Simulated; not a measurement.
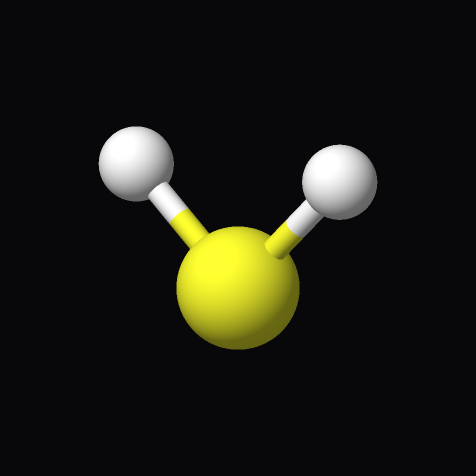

Ball-and-stick drawing of a structure. Colours: sulfur yellow, hydrogen white.

Describe the molecule.

It has 3 atoms: 2 hydrogen and 1 sulfur (H₂S). This geometry has C2v symmetry. Coordination: 1 S bent.

The parts below concern this one geometry. Atoms keep their numbers from picture to picture. Computed geometry: PBE0-D4/def2-TZVP optimisation.

### Geometry

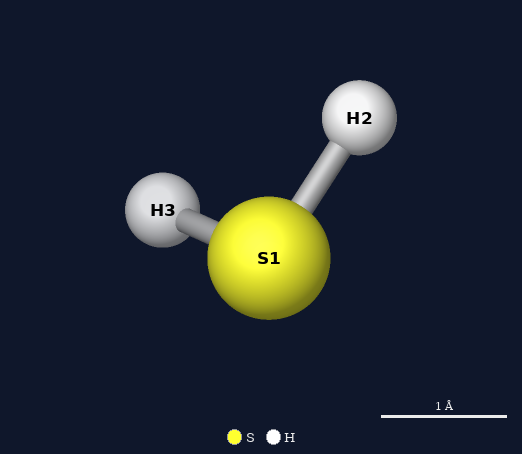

Numbered structure.

Estimate the angles H2–S1–H3.

```tsv
angle	degrees
H2–S1–H3	92.3
```

### Electronic properties

Method: CCSD(T)/CBS estimate, frozen core: CCSD(T) correlation extrapolated from def2-TZVPP and def2-QZVPP.

> Estimate the T1 diagnostic.

0.009.

### Vibrations

Harmonic vibrations computed with RKS PBE0-D4/def2-TZVP at a stationary point of the same level.

> List the wavenumbers.

3 modes: 1209, 2724, 2740 cm⁻¹.

### Dipole moment

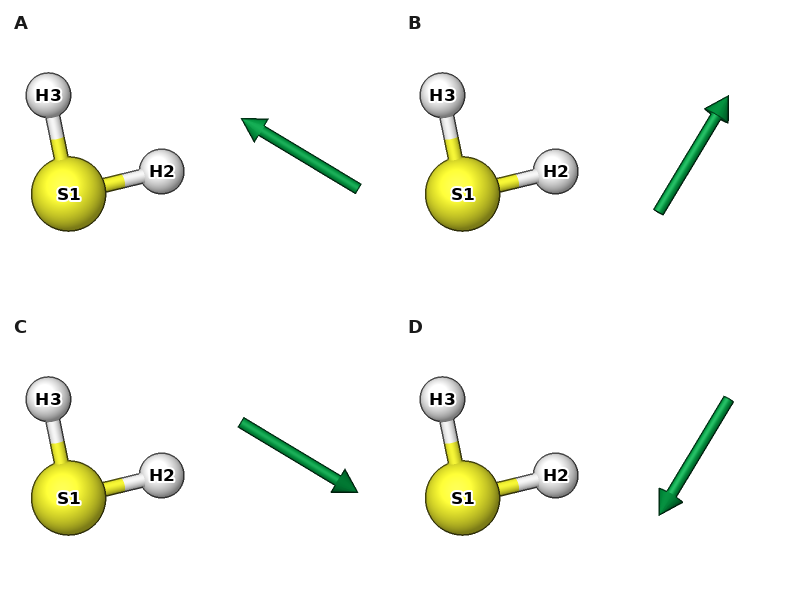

The same molecule four times, each with an arrow. Properties computed with RKS PBE0-D4/def2-TZVP.

> Which arrow points along the dipole moment, from the negative to the positive end?

B. The dipole moment is 1.16 D; it points from the side of S1 to the side of H2, H3 (the outermost atoms at the two ends).

Wall time of the runs with 3 atoms in the input, where recorded: PBE0-D4/def2-TZVP relaxation, 1.6 s; PBE0-D4/def2-TZVP vibrational analysis, 3.5 s. They ran on 4 threads of virtual AMD Turin. Launch command: `dft run in.yaml --threads 4 --pin off --events-out ev --progress --plain --max-ram 9574MiB`. Each time covers all that its run computed. The hosts were shared, so the times are rough. The program was a development build.
